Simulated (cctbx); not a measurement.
# Structure factors of SnO₂: free atoms against the crystal

SnO₂ (space group P4₂/mnm, No. 136), a = 4.815 Å and c = 3.230 Å. Static structure factors of the conventional cell, from a density by PBE in GPAW (a 550 eV cutoff and 4 × 4 × 6 k-points), are set against those of free spherical atoms at the same places. The cell and the atoms were relaxed with PBE first. The right panel gives the relative changes of the structure factors for X-rays and for electrons, without the weakest reflections.

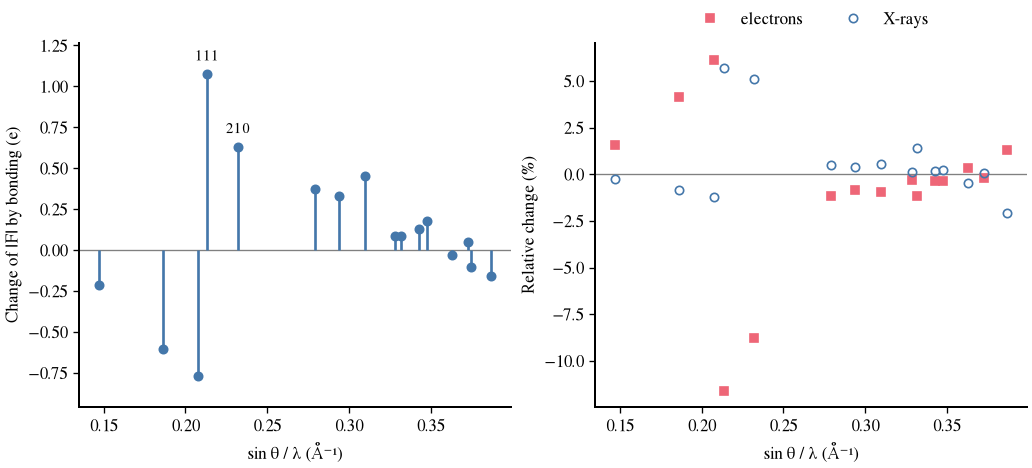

Among the reflections shown the largest change is on 111: |F| goes from 18.85 to 19.92 e, a change of +5.7 %. Electrons feel the nuclei and the electrons together, and at low angles the two nearly cancel, so the same change of density weighs more: for electrons the structure factor of 111 changes by −11.6 %, for X-rays by 5.7 %.

| reflection | d (Å) | free atoms (e) | crystal (e) | change (e) |
| --- | --- | --- | --- | --- |
| 110 | 3.405 | 90.18 | 89.97 | −0.214 |
| 101 | 2.682 | 74.11 | 73.50 | −0.607 |
| 200 | 2.407 | 63.17 | 62.40 | −0.771 |
| 111 | 2.343 | 18.85 | 19.92 | 1.075 |
| 210 | 2.153 | 12.39 | 13.02 | 0.631 |
| 211 | 1.792 | 76.33 | 76.70 | 0.371 |
| 220 | 1.702 | 79.73 | 80.06 | 0.329 |
| 002 | 1.615 | 84.37 | 84.82 | 0.451 |

Unless a measurement is named, the values are calculated.

Measured cost of this study's runs, whether or not they are used above (SnO2), on shared hosts:

| program | run | level | atoms | k-mesh | cutoff | hardware | wall time |
| --- | --- | --- | --- | --- | --- | --- | --- |
| GPAW | SCF and density | PBE | 6 | 6×4×4 | 550 eV | 4 MPI ranks of Arm Neoverse V2 | 12 s |
| cctbx | structure factors | – | – | – | – | 1 thread of Arm Neoverse V2 | 0.25 s |

Each time is that of one step. Some steps read the files of earlier runs, which need not all be listed here.
